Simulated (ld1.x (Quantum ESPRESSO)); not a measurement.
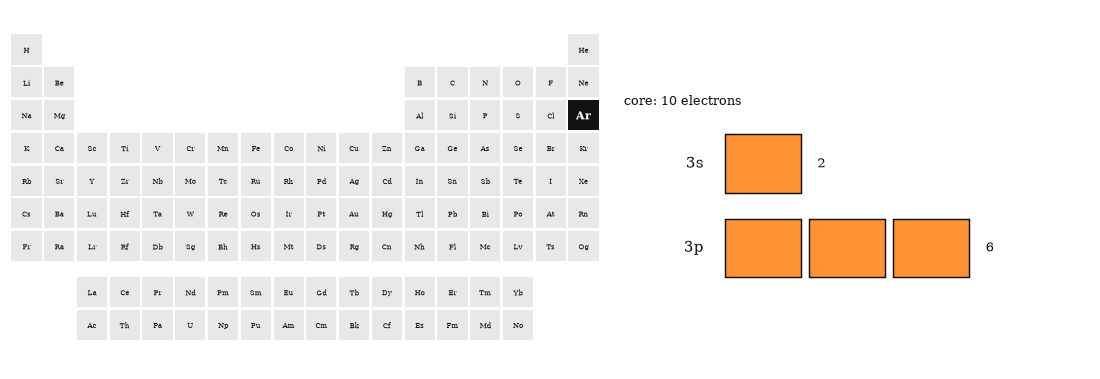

*Left, the place of argon in the periodic table; right, the valence shells of the reference configuration: a box for each of the 2l + 1 orbitals, shaded by the share of the shell that is filled, with the electron count at the right. The shells are those of the unaltered input.*

## Ar: pseudopotential generation

Argon (Ar, Z = 18), core [Ne], reference valence 3s2 3p6, valence charge 8. (This line and the method describe the unaltered input from which the odd one was made.) Level asked for: ultrasoft potential, PBE, non-relativistic, made with ld1.x (Quantum ESPRESSO) 7.5.

## Input file
```
 &input
   title='Ar', zed=18., rel=0, dft='PBE', iswitch=3,
   config='[Ar] 3d-2',
   nld=3, rlderiv=1.30, eminld=-4.0, emaxld=5.0, deld=0.02
 /
 &inputp
   pseudotype=3, tm=.true., lloc=-2, rcloc=0.95,
   nlcc=.true., new_core_ps=.true., rcore=0.55,
   which_augfun='PSQ', rmatch_augfun=7.00,
   file_pseudopw='Ar.UPF', file_wfcaegen='ae.wfc', file_wfcncgen='nc.wfc', file_beta='beta', file_chi='chi', file_wfcusgen='us.wfc'
 /
6
3S  1  0   2.00   0.00  0.85  1.15  0.0
3S  1  0   0.00  -0.50  0.85  1.15  0.0
3P  2  1   6.00   0.00  0.90  1.10  0.0
3P  2  1   0.00   0.15  0.90  1.10  0.0
3D  3  2  -2.00   0.15  1.05  1.20  0.0
3D  3  2  -2.00   2.70  1.05  1.20  0.0
 &test
   configts(1)='3s2 3p6'
 /
```

Run as:
```bash
ld1.x < Ar.in > Ar.out
```

## Log
```
     Program LD1 v.7.5
     --------------------------- All-electron run ----------------------------

     Ar

     atomic number is 18.00
     dft =PBE   lsd =0 sic =0 latt =0  beta=0.20 tr2=1.0E-14
     Exchange-correlation= PBE
                           (   1   4   3   4   0   0   0)
     mesh =1161 r(mesh) = 100.44680 a.u. xmin = -7.00 dx = 0.01250
     1 Ry =  13.60569312 eV

     n l     nl                  e(Ry)          e(Ha)          e(eV)
     1 0     1S 1( 2.00)      -228.3294      -114.1647     -3106.5799
     2 0     2S 1( 2.00)       -21.6620       -10.8310      -294.7263
     2 1     2P 1( 6.00)       -16.8875        -8.4438      -229.7662
     3 0     3S 1( 2.00)        -1.7684        -0.8842       -24.0609
     3 1     3P 1( 6.00)        -0.7560        -0.3780       -10.2863

     final scf error:  2.0E-15 reached in  31 iterations

     Etot =   -1054.694203 Ry,    -527.347101 Ha,  -14349.845664 eV

     Ekin =    1053.465932 Ry,     526.732966 Ha,   14333.134185 eV
     Encl =   -2510.107674 Ry,   -1255.053837 Ha,  -34151.754721 eV
     Eh   =     463.321107 Ry,     231.660554 Ha,    6303.804800 eV
     Exc  =     -61.373568 Ry,     -30.686784 Ha,    -835.029928 eV

     normalization and overlap integrals

     s(1S/1S) =  1.000000  <r> =   0.0862  <r2> =    0.0100  r(max) =   0.0563
     s(2S/2S) =  1.000000  <r> =   0.4163  <r2> =    0.2056  r(max) =   0.3403
     s(2P/2P) =  1.000000  <r> =   0.3774  <r2> =    0.1770  r(max) =   0.2821
     s(3S/3S) =  1.000000  <r> =   1.4129  <r2> =    2.3247  r(max) =   1.1878
     s(3P/3P) =  1.000000  <r> =   1.6647  <r2> =    3.3473  r(max) =   1.2964

     ------------------------ End of All-electron run ------------------------

     --------------------- Generating US pseudopotential ---------------------

      Generating local potential from pseudized AE potential:
      Matching radius rcloc =   0.9500
      Enforcing V''(0)=0 (lloc=-2)

      Local pseudo, rcloc= 0.960 Estimated cut-off energy=    31.76 Ry

      Computing core charge for nlcc:

       r > 0.55 : true rho core
      Core charge pseudized with two Bessel functions
      Integrated core pseudo-charge :   7.74
      Wfc-us  3S rcutus= 1.144  Estimated cut-off energy=    33.53 Ry
      Wfc-us  3S rcutus= 1.144  Estimated cut-off energy=    35.39 Ry
      Wfc-us  3P rcutus= 1.088  Estimated cut-off energy=    61.19 Ry
      Wfc-us  3P rcutus= 1.088  Estimated cut-off energy=    62.45 Ry
      Wfc-us  3D rcutus= 1.203  Estimated cut-off energy=    74.08 Ry
      Wfc-us  3D rcutus= 1.203  Estimated cut-off energy=    79.05 Ry

     Message from routine find_qi:
     qmax not found

 %%%%%%%%%%%%%%%%%%%%%%%%%%%%%%%%%%%%%%%%%%%%%%%%%%%%%%%%%%%%%%%%%%%%%%%%%%%%%%
     Error in routine compute_q_3bess (1):
     problem with the q_i coefficients
 %%%%%%%%%%%%%%%%%%%%%%%%%%%%%%%%%%%%%%%%%%%%%%%%%%%%%%%%%%%%%%%%%%%%%%%%%%%%%%

     stopping ...
```

## Outcome

- outcome: ended with an error
- hardware: 1 CPU thread, shared host

## Diagnosis

The input is odd on purpose: augmentation radius set to 7.00 bohr. The generator stopped with the message “compute_q_3bess: problem with the q_i coefficients”. In words: no Bessel wave vectors were found that match the logarithmic derivative at the chosen radius.

Run time: the calculation behind this lasted 0.12 s of wall time on one thread (processor not recorded).
